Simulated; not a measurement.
# Molecular dynamics of BNH2ClF (part 1 of 2)

System: BNH2ClF.
Method: RKS BHLYP/6-31G*.

One setting was made poor on purpose. It belongs to a series of runs on one base structure; here: dynamics from the start. Figures and captions count atoms from 1; the log counts them from 0 in places.

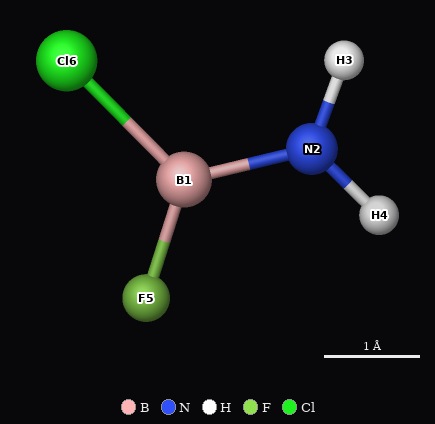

**Figure 1.** The structure as given in the input (ball-and-stick view, seen at a tilt; atoms are numbered from 1 in the order of the input).

Input file:
```yaml
crystal:
  periodic: [false, false, false]
  atoms:
    - { symbol: B, position_ang: [-0.016239, 0.011117, 0.080483] }
    - { symbol: "N", position_ang: [-0.016126, -0.001447, 1.464377] }
    - { symbol: H, position_ang: [-0.848874, -0.081866, 2.01173] }
    - { symbol: H, position_ang: [0.833093, 0.070623, 1.990361] }
    - { symbol: F, position_ang: [1.111572, 0.119446, -0.597836] }
    - { symbol: Cl, position_ang: [-1.531126, -0.117874, -0.829116] }
basis:
  gaussian: { orbitals: "6-31G*" }
hamiltonian:
  xc: { name: BHLYP }
md:
  timestep: 3.0
  n_steps: 40
  ensemble: nvt_nose_hoover
  temperature: 3000.0
  initial_velocities: maxwell_boltzmann
  seed: 263922
```

Run as:
```bash
dft run input.yaml --threads 1 --pin off --max-ram 2048MiB --backend cpu --events-out ev --progress --plain --runs-dir out
```

The program's output:
```
Engine: dft, x86_64-unknown-linux-gnu
Functional definition: BHLYP
  parameter a = 0.5
  exchange = (1 - a)*b88_x + a*exact_x
  correlation = lyp_c
718 factors; integrals over basis functions are off by at most 3.8e-4 eV
mean field evaluation 1: about -17436.3849 eV, gradient 4.4e1 eV
mean field evaluation 2: about -17436.6884 eV, gradient 4.2e1 eV
mean field evaluation 4: about -17439.7778 eV, gradient 7.5e-1 eV
mean field evaluation 8: about -17439.8132 eV, gradient 3.2e-2 eV
mean field -17439.81316018 eV, -640.9013125067 hartree, gradient 3.1e-5 eV, S^2 0.000000; 0 other end points of the search recorded, 0 dependent functions left out
the calculation of the forces begins
reference -17439.81327987 eV, -640.9013169050 hartree; 20, 20 occupied and 48, 48 virtual orbitals, 718 factors
md step     0: t =     0.00 fs  T =  3000.0 K  F+E_penalty+E_count = -17439.81316018 eV  E_kin = 1.551120 eV  conserved = -17438.26204019 eV  (25 SCF iters)
these checks for a lower state are left out or cut short: starts, cluster_reference, orbital_swaps, neighbouring_geometries, increment
718 factors; integrals over basis functions are off by at most 5.0e-4 eV
mean field evaluation 16: about -17438.5787 eV, gradient 1.3e1 eV
mean field -17439.18332823 eV, -640.8781666094 hartree, gradient 1.4e-5 eV, S^2 0.000000; 0 other end points of the search recorded, 0 dependent functions left out
[... from here on the field's lines of each further geometry are left out, up to the last ...]
md step     1: t =     3.00 fs  T =  2143.7 K  F+E_penalty+E_count = -17439.18332823 eV  E_kin = 1.108369 eV  conserved = -17438.07503032 eV  (30 SCF iters)
md step     2: t =     6.00 fs  T =  1553.7 K  F+E_penalty+E_count = -17438.76315562 eV  E_kin = 0.803343 eV  conserved = -17437.96039090 eV  (31 SCF iters)
md step     3: t =     9.00 fs  T =  1021.1 K  F+E_penalty+E_count = -17438.03048393 eV  E_kin = 0.527972 eV  conserved = -17437.50400241 eV  (29 SCF iters)
md step     4: t =    12.00 fs  T =  1685.7 K  F+E_penalty+E_count = -17438.91272247 eV  E_kin = 0.871595 eV  conserved = -17438.04442876 eV  (31 SCF iters)
md step     5: t =    15.00 fs  T =  4148.4 K  F+E_penalty+E_count = -17437.72313586 eV  E_kin = 2.144869 eV  conserved = -17435.58638945 eV  (31 SCF iters)
md step     6: t =    18.00 fs  T = 12509.3 K  F+E_penalty+E_count = -17433.12436826 eV  E_kin = 6.467785 eV  conserved = -17426.67191285 eV  (39 SCF iters)
md step     7: t =    21.00 fs  T =  8273.0 K  F+E_penalty+E_count = -17431.37588727 eV  E_kin = 4.277471 eV  conserved = -17427.10050875 eV  (36 SCF iters)
md step     8: t =    24.00 fs  T =  6556.2 K  F+E_penalty+E_count = -17430.53371113 eV  E_kin = 3.389810 eV  conserved = -17427.12301225 eV  (39 SCF iters)
md step     9: t =    27.00 fs  T =  5319.0 K  F+E_penalty+E_count = -17429.86750898 eV  E_kin = 2.750157 eV  conserved = -17427.07114954 eV  (38 SCF iters)
md step    10: t =    30.00 fs  T =  5304.7 K  F+E_penalty+E_count = -17429.96491258 eV  E_kin = 2.742749 eV  conserved = -17427.14891006 eV  (39 SCF iters)
md step    11: t =    33.00 fs  T =  5065.6 K  F+E_penalty+E_count = -17429.86280728 eV  E_kin = 2.619134 eV  conserved = -17427.14013093 eV  (40 SCF iters)
md step    12: t =    36.00 fs  T =  4404.6 K  F+E_penalty+E_count = -17429.52712922 eV  E_kin = 2.277356 eV  conserved = -17427.11538117 eV  (40 SCF iters)
md step    13: t =    39.00 fs  T =  3980.7 K  F+E_penalty+E_count = -17429.31896715 eV  E_kin = 2.058200 eV  conserved = -17427.09689752 eV  (43 SCF iters)
md step    14: t =    42.00 fs  T =  4270.6 K  F+E_penalty+E_count = -17429.50309472 eV  E_kin = 2.208084 eV  conserved = -17427.10041616 eV  (79 SCF iters)
md step    15: t =    45.00 fs  T =  5014.5 K  F+E_penalty+E_count = -17429.96154735 eV  E_kin = 2.592692 eV  conserved = -17427.13735256 eV  (56 SCF iters)
md step    16: t =    48.00 fs  T =  5061.5 K  F+E_penalty+E_count = -17430.06528293 eV  E_kin = 2.616975 eV  conserved = -17427.17335414 eV  (38 SCF iters)
md step    17: t =    51.00 fs  T =  4221.5 K  F+E_penalty+E_count = -17429.53369168 eV  E_kin = 2.182703 eV  conserved = -17427.03282141 eV  (38 SCF iters)
md step    18: t =    54.00 fs  T =  4648.2 K  F+E_penalty+E_count = -17429.90457585 eV  E_kin = 2.403310 eV  conserved = -17427.13932059 eV  (39 SCF iters)
md step    19: t =    57.00 fs  T =  4957.6 K  F+E_penalty+E_count = -17430.08980111 eV  E_kin = 2.563291 eV  conserved = -17427.11418334 eV  (43 SCF iters)
md step    20: t =    60.00 fs  T =  4385.6 K  F+E_penalty+E_count = -17429.74137005 eV  E_kin = 2.267526 eV  conserved = -17427.00937897 eV  (45 SCF iters)
md step    21: t =    63.00 fs  T =  3892.1 K  F+E_penalty+E_count = -17429.21549680 eV  E_kin = 2.012379 eV  conserved = -17426.69015877 eV  (40 SCF iters)
md step    22: t =    66.00 fs  T =  3753.4 K  F+E_penalty+E_count = -17429.48609608 eV  E_kin = 1.940639 eV  conserved = -17426.98610639 eV  (38 SCF iters)
md step    23: t =    69.00 fs  T =  3689.5 K  F+E_penalty+E_count = -17429.57015595 eV  E_kin = 1.907617 eV  conserved = -17427.05670099 eV  (39 SCF iters)
md step    24: t =    72.00 fs  T =  3666.4 K  F+E_penalty+E_count = -17429.68129956 eV  E_kin = 1.895681 eV  conserved = -17427.13262765 eV  (38 SCF iters)
md step    25: t =    75.00 fs  T =  3116.1 K  F+E_penalty+E_count = -17429.40463597 eV  E_kin = 1.611137 eV  conserved = -17427.09608083 eV  (38 SCF iters)
md step    26: t =    78.00 fs  T =  2920.5 K  F+E_penalty+E_count = -17429.29887884 eV  E_kin = 1.510014 eV  conserved = -17427.05144586 eV  (37 SCF iters)
md step    27: t =    81.00 fs  T =  3088.9 K  F+E_penalty+E_count = -17429.45201443 eV  E_kin = 1.597079 eV  conserved = -17427.07745644 eV  (38 SCF iters)
md step    28: t =    84.00 fs  T =  2660.7 K  F+E_penalty+E_count = -17429.09658486 eV  E_kin = 1.375703 eV  conserved = -17426.90488576 eV  (37 SCF iters)
md step    29: t =    87.00 fs  T =  2671.5 K  F+E_penalty+E_count = -17429.28174052 eV  E_kin = 1.381276 eV  conserved = -17427.04881003 eV  (38 SCF iters)
md step    30: t =    90.00 fs  T =  3029.8 K  F+E_penalty+E_count = -17429.57901268 eV  E_kin = 1.566530 eV  conserved = -17427.12281229 eV  (38 SCF iters)
md step    31: t =    93.00 fs  T =  3084.0 K  F+E_penalty+E_count = -17429.65929892 eV  E_kin = 1.594532 eV  conserved = -17427.13425692 eV  (37 SCF iters)
md step    32: t =    96.00 fs  T =  2806.6 K  F+E_penalty+E_count = -17429.53414162 eV  E_kin = 1.451125 eV  conserved = -17427.11308694 eV  (39 SCF iters)
md step    33: t =    99.00 fs  T =  2622.3 K  F+E_penalty+E_count = -17429.41625897 eV  E_kin = 1.355837 eV  conserved = -17427.05430488 eV  (40 SCF iters)
md step    34: t =   102.00 fs  T =  3073.0 K  F+E_penalty+E_count = -17429.65273909 eV  E_kin = 1.588849 eV  conserved = -17427.02008891 eV  (40 SCF iters)
md step    35: t =   105.00 fs  T =  3507.5 K  F+E_penalty+E_count = -17429.75835562 eV  E_kin = 1.813512 eV  conserved = -17426.85751237 eV  (39 SCF iters)
md step    36: t =   108.00 fs  T =  3206.3 K  F+E_penalty+E_count = -17429.85944918 eV  E_kin = 1.657774 eV  conserved = -17427.06967982 eV  (45 SCF iters)
md step    37: t =   111.00 fs  T =  2723.6 K  F+E_penalty+E_count = -17429.65435323 eV  E_kin = 1.408194 eV  conserved = -17427.07472495 eV  (40 SCF iters)
md step    38: t =   114.00 fs  T =  3128.9 K  F+E_penalty+E_count = -17430.00108630 eV  E_kin = 1.617775 eV  conserved = -17427.17329493 eV  (39 SCF iters)
md step    39: t =   117.00 fs  T =  2909.4 K  F+E_penalty+E_count = -17429.89355828 eV  E_kin = 1.504299 eV  conserved = -17427.13968018 eV  (39 SCF iters)
the calculation of the forces begins
reference -17429.45161770 eV, -640.5205328437 hartree; 20, 20 occupied and 48, 48 virtual orbitals, 717 factors
717 factors; integrals over basis functions are off by at most 5.4e-4 eV
mean field -17429.45142109 eV, -640.5205256187 hartree, gradient 1.5e-5 eV, S^2 0.000000; 1 other end points of the search recorded, 0 dependent functions left out
the calculation of the forces begins
reference -17429.45161770 eV, -640.5205328437 hartree; 20, 20 occupied and 48, 48 virtual orbitals, 717 factors
md step    40: t =   120.00 fs  T =  2184.3 K  F+E_penalty+E_count = -17429.45142109 eV  E_kin = 1.129376 eV  conserved = -17427.03948793 eV  (44 SCF iters)
```

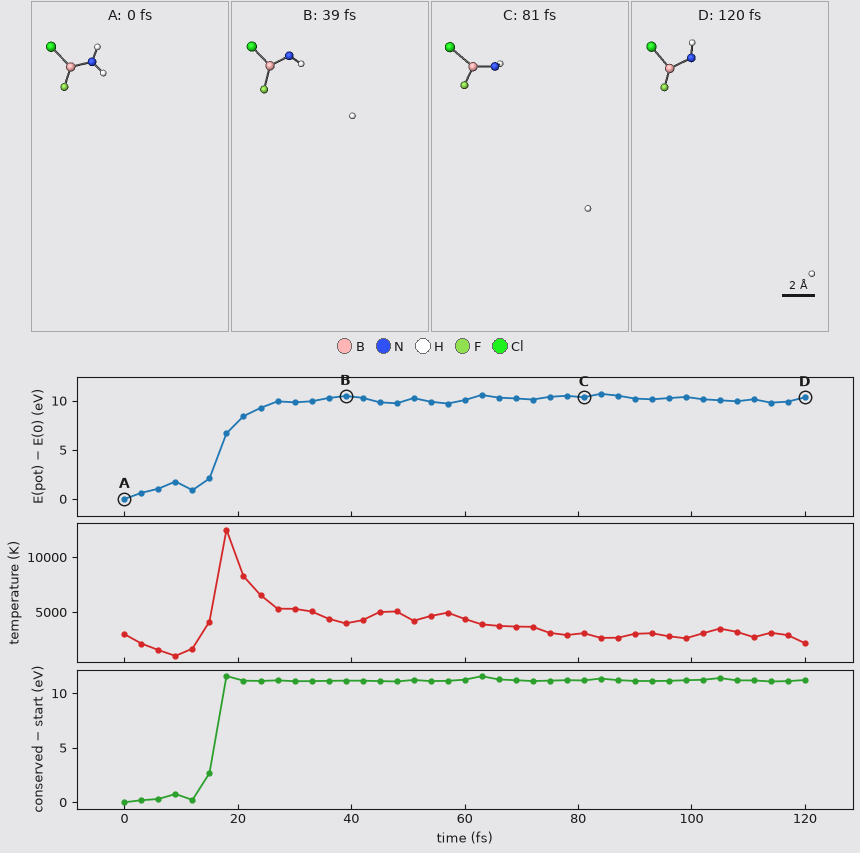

**Figure 2.** Frames of the molecular dynamics (ball-and-stick, seen on its broad side) above the curves, on which the letters mark them. The trajectory kept here has 41 frames over 120 fs. The temperature starts at 3000 K, ranges from 1021 to 12509 K and averages 3149 K over the second half. The potential energy ends 10.362 eV above its first value. The conserved quantity stays within 12 eV. After an unweighted best fit of the last frame on the first, the root-mean-square displacement is 6.75 Å, and H4 has moved furthest (14.98 Å).

```
Total energy: -17429.45161770 eV, -640.5205328437 hartree
Atom 0 at    -0.099113     0.267022    -0.100382 Å, force    -5.101195     0.475888     4.534193 eV/Å
Atom 1 at    -0.605695     0.499106     1.331498 Å, force    -0.215473     0.689598    -2.678701 eV/Å
Atom 2 at    -1.556906     1.001216     1.313708 Å, force     2.201612    -0.803065     0.036638 eV/Å
Atom 3 at    13.748246    -8.284834    10.953475 Å, force    -0.006894     0.004214    -0.004769 eV/Å
Atom 4 at     1.045836    -0.037040    -0.479528 Å, force     2.920943    -0.289506    -0.990366 eV/Å
Atom 5 at    -1.584777    -0.103037    -1.019877 Å, force     0.201007    -0.077128    -0.896996 eV/Å
Dipole moment:     0.031240     0.193751    -0.024535 e Å
```

Trajectory as extended XYZ (Å, eV, eV/Å), 41 frames, from step=0 to step=40:
```
6
Properties=species:S:1:pos:R:3:forces:R:3 step=0 time_fs=0.0 energy=-17439.81316 temperature=3000.0
B    -0.0162    0.0111    0.0805   -0.0030  -0.0004   0.0040
N    -0.0161   -0.0014    1.4644    0.0021   0.0002  -0.0018
H    -0.8489   -0.0819    2.0117    0.0047   0.0004  -0.0016
H     0.8331    0.0706    1.9904   -0.0023  -0.0002   0.0028
F     1.1116    0.1194   -0.5978    0.0026   0.0002   0.0002
Cl   -1.5311   -0.1179   -0.8291   -0.0040  -0.0003  -0.0037
6
Properties=species:S:1:pos:R:3:forces:R:3 step=1 time_fs=3.0 energy=-17439.18333 temperature=2143.7
B    -0.0144    0.0035   -0.0088   -0.1133   0.1170   5.0954
N    -0.0200   -0.0132    1.4874   -1.0086   0.5256   0.0663
H    -0.9269    0.2310    2.0385    2.7315  -1.0019  -1.6556
H     0.8370   -0.1151    2.1152   -2.0022   0.4652  -1.7858
F     1.1305    0.1330   -0.5894    0.8341  -0.1610  -1.0893
Cl   -1.5382   -0.1218   -0.8198   -0.4415   0.0551  -0.6310
6
Properties=species:S:1:pos:R:3:forces:R:3 step=2 time_fs=6.0 energy=-17438.76316 temperature=1553.7
B    -0.0136   -0.0031   -0.0571    0.4560   0.1148   6.5434
N    -0.0300   -0.0217    1.5108   -2.4190   0.4511  -7.2197
H    -0.7696    0.4577    1.9226   -1.2749   0.3077   0.8890
H     0.6684   -0.2608    2.0862    3.2363  -0.6855   2.0845
F     1.1532    0.1458   -0.5860    0.5538  -0.2990  -1.3505
Cl   -1.5463   -0.1256   -0.8121   -0.5521   0.1108  -0.9467
6
Properties=species:S:1:pos:R:3:forces:R:3 step=3 time_fs=9.0 energy=-17438.03048 temperature=1021.1
B    -0.0090   -0.0088   -0.0528    1.1947   0.2383   5.4109
N    -0.0551   -0.0274    1.4895    1.4273  -0.1796   0.3309
H    -0.7221    0.7110    1.8832    1.6288  -2.2290  -0.3477
H     0.7785   -0.4655    2.2368   -3.5125   2.5131  -3.5254
F     1.1785    0.1573   -0.5887   -0.5300  -0.5193  -0.9485
Cl   -1.5558   -0.1291   -0.8066   -0.2083   0.1765  -0.9203
6
Properties=species:S:1:pos:R:3:forces:R:3 step=4 time_fs=12.0 energy=-17438.91272 temperature=1685.7
B     0.0051   -0.0126   -0.0051    1.1530   0.2409   2.5989
N    -0.0714   -0.0342    1.4702   -0.2239  -0.1996  -2.7201
H    -0.5342    0.7723    1.8138   -0.5652   0.0844   0.7597
H     0.5861   -0.4539    2.0837    0.6930   0.2960   0.0689
F     1.2014    0.1664   -0.5958   -1.6629  -0.6935  -0.1309
Cl   -1.5658   -0.1322   -0.8034    0.6061   0.2717  -0.5764
6
Properties=species:S:1:pos:R:3:forces:R:3 step=5 time_fs=15.0 energy=-17437.72314 temperature=4148.4
B     0.0286   -0.0145    0.0636    0.6515   0.4210  -2.4765
N    -0.0891   -0.0423    1.4340   -9.5488   7.0721  -7.3240
H    -0.3947    0.8411    1.8099   -0.5562  -0.3647   0.1623
H     0.4530   -0.4168    1.9363   10.4367  -6.6497   9.0831
F     1.2167    0.1723   -0.6035   -2.3261  -0.8141   0.7594
Cl   -1.5744   -0.1346   -0.8016    1.3429   0.3353  -0.2042
6
Properties=species:S:1:pos:R:3:forces:R:3 step=6 time_fs=18.0 energy=-17433.12437 temperature=12509.3
B     0.0573   -0.0130    0.1125    2.3586   0.2959  -9.6796
N    -0.1660   -0.0065    1.3523    0.6236  -1.1767  10.3474
H    -0.3029    0.8785    1.8199   -0.1110  -0.4342   0.4081
H     1.2196   -0.9529    2.5718   -1.9860   1.8722  -2.2601
F     1.2213    0.1745   -0.6077   -2.2965  -0.8355   1.1026
Cl   -1.5797   -0.1362   -0.8004    1.4112   0.2783   0.0816
6
Properties=species:S:1:pos:R:3:forces:R:3 step=7 time_fs=21.0 energy=-17431.37589 temperature=8273.0
B     0.1050   -0.0091    0.0836    0.1026   0.3001  -5.1457
N    -0.2391    0.0220    1.3348    0.1443  -0.5075   5.4382
H    -0.2208    0.8786    1.8651   -0.0965  -0.0862   0.2436
H     1.8150   -1.3277    3.0125   -0.8477   0.7160  -0.8754
F     1.2155    0.1729   -0.6069   -0.7062  -0.5044   0.2840
Cl   -1.5815   -0.1372   -0.7989    1.4035   0.0822   0.0553
6
Properties=species:S:1:pos:R:3:forces:R:3 step=8 time_fs=24.0 energy=-17430.53371 temperature=6556.2
B     0.1533   -0.0028    0.0135   -5.8793   0.1488   2.7207
N    -0.3111    0.0473    1.3510    1.7123  -0.4502   0.1459
H    -0.1471    0.8712    1.9311   -0.0759  -0.1764  -0.3173
H     2.3362   -1.6400    3.3769   -0.4727   0.3418  -0.4304
F     1.2065    0.1690   -0.6048    3.1468   0.1254  -1.9465
Cl   -1.5799   -0.1379   -0.7973    1.5689   0.0105  -0.1724
6
Properties=species:S:1:pos:R:3:forces:R:3 step=9 time_fs=27.0 energy=-17429.86751 temperature=5319.0
B     0.1544    0.0046   -0.0345   -7.9031   0.0808   5.1977
N    -0.3723    0.0697    1.3680    2.4552  -0.4609  -1.5754
H    -0.0802    0.8487    1.9696   -0.0982  -0.1022  -0.4800
H     2.8147   -1.9217    3.7030   -0.2457   0.1630  -0.2066
F     1.2119    0.1657   -0.6116    4.2460   0.3103  -2.4286
Cl   -1.5744   -0.1386   -0.7961    1.5458   0.0091  -0.5070
6
Properties=species:S:1:pos:R:3:forces:R:3 step=10 time_fs=30.0 energy=-17429.96491 temperature=5304.7
B     0.0921    0.0127   -0.0407   -3.2339   0.5413   3.1615
N    -0.4179    0.0891    1.3752    2.4593  -0.5679  -1.8954
H    -0.0220    0.8174    1.9666   -0.0073   0.2053  -0.1637
H     3.2700   -2.1882    4.0098   -0.1290   0.0810  -0.1029
F     1.2366    0.1638   -0.6294   -0.1231  -0.2370  -0.0282
Cl   -1.5652   -0.1393   -0.7961    1.0341  -0.0228  -0.9713
6
Properties=species:S:1:pos:R:3:forces:R:3 step=11 time_fs=33.0 energy=-17429.86281 temperature=5065.6
B     0.0042    0.0251   -0.0215    1.4070   0.6675   1.1643
N    -0.4482    0.1050    1.3706    2.4649   0.0133  -0.8655
H     0.0352    0.8040    1.9496   -0.2537  -0.1323  -0.2852
H     3.7118   -2.4463    4.3061   -0.0818   0.0495  -0.0637
F     1.2606    0.1609   -0.6473   -3.4456  -0.4820   1.6827
Cl   -1.5535   -0.1400   -0.7986   -0.0907  -0.1160  -1.6326
```

Cost: the BHLYP/6-31G* dynamics run behind this (6 atoms in its input) needed 77 s on one thread of Intel Xeon Platinum 8488C (Sapphire Rapids), with a peak memory of 0.14 GiB. The host was shared, and the program was a development build.
